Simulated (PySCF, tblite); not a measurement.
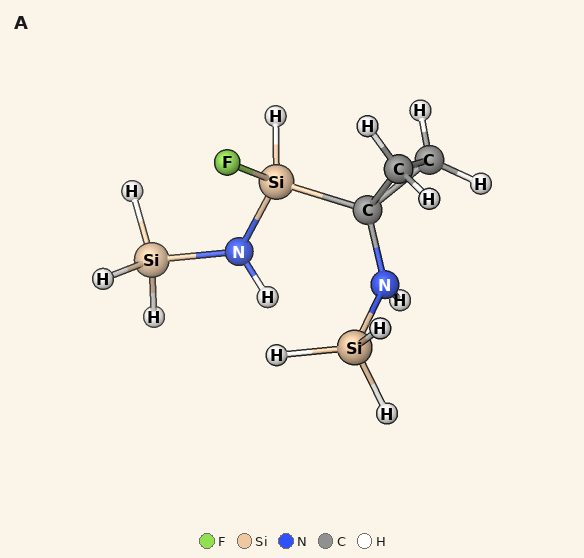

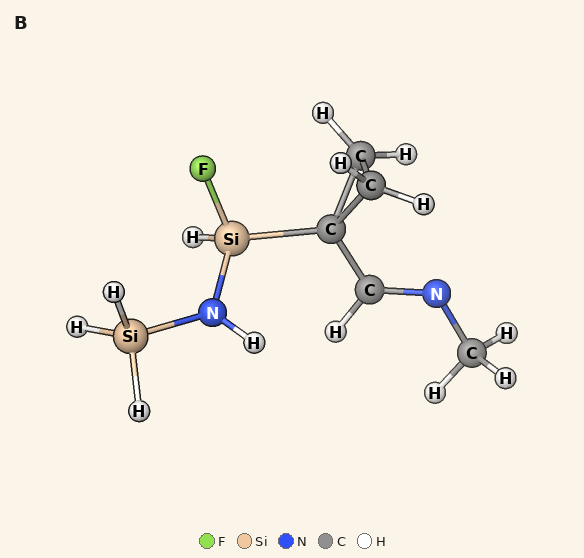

Two related species, optimised with GFN2-xTB; properties computed with PySCF 2.14.0. Both: charge 0, singlet.

What are A and B?

Answer. A is C3H13FN2Si3 (F[Si@H](N[SiH3])C1(N[SiH3])CC1), B is C5H13FN2Si2 (C/N=C/C1([Si@H](F)N[SiH3])CC1).

Compare them. With PBE0/pcSseg-1: dipole moment (D), HOMO–LUMO gap (eV), HOMO energy (Kohn–Sham orbital) (eV), shielding of F (ppm), Hirshfeld charge of F (e), IAO charge of F (e). With GFN2-xTB: mean F–Si length (Å).

```tsv
quantity	A	B
dipole moment (D)	2.27	2.25
HOMO–LUMO gap (eV)	7.01	6.96
HOMO energy (Kohn–Sham orbital) (eV)	−6.80	−7.31
shielding of F (ppm)	326.2	347.6
Hirshfeld charge of F (e)	−0.21	−0.20
IAO charge of F (e)	−0.55	−0.54
mean F–Si length (Å)	1.620	1.617
```

Each is one conformer, and GFN2-xTB frequency runs at these geometries show minima.

The geometry is semi-empirical. Around Si such bond lengths and angles can be off by a tenth of an ångström or more and by several degrees, and values that hang on the shape move with them.

Wall times with 22 to 23 atoms in the input: PBE0/pcSseg-1 NMR shielding in PySCF (2 runs), 93 s to 2.2 min each. They ran on one thread of Arm Neoverse N1. Each time covers all that its run computed. The hosts were shared with other jobs, which can slow a run.
